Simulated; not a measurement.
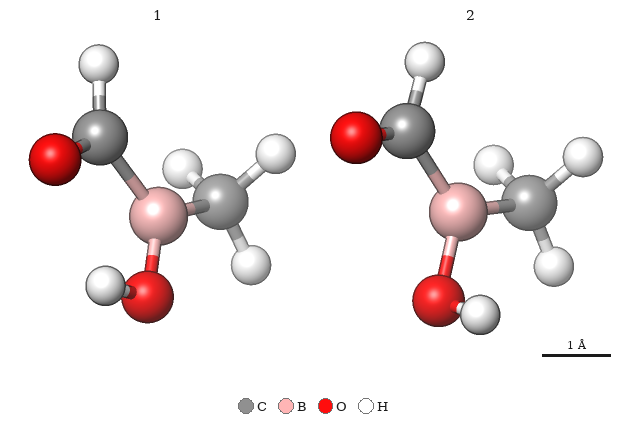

Two geometries of C₂H₅BO₂ (coarse preliminary run), drawn at one scale. One is the start of a relaxation, the other its converged end. The picture is a ball-and-stick view, seen from a free direction.

Theory: RKS PBE-D4/def2-SVP. (force threshold 0.03 eV/Å; at most 200 steps)

**Which one is relaxed?**

Structure 1 is the relaxed one. The start comes from a force field. The atom that moves furthest after the best rigid fit is an H atom (1.02 Å). By element the largest moves are H 1.02 Å, O 0.39 Å, B 0.21 Å, C 0.14 Å. Near-neighbour distances that change, for instance: B–O 1.430 → 1.354 Å, C–O 1.160 → 1.230 Å, C–H 1.175 → 1.112 Å, B–C 1.573 → 1.633 Å. Among the angles between lasting bonds that change: B–C–H 114.4° → 123.7°, B–C–O 124.9° → 117.3°, O–B–C 117.3° → 111.2°. Among other motions, groups turn about B–O by about 90°. After 13 accepted moves (15 points after the start) the energy has fallen by 30.0 kcal/mol. Largest force component: 4.9 eV/Å at the start, 0.019 eV/Å at the end. The line search rejected the trial steps at points 3, 11 of the run, counted from 0.

Cost: the run behind this (10 atoms in its input) took 26 s of wall time on 2 threads of Arm Neoverse V2. Command: `dft run in.yaml --threads 2 --pin off --events-out ev --progress --plain --max-ram 4352MiB`. The host was shared, so the time is rough. The program was a development build.
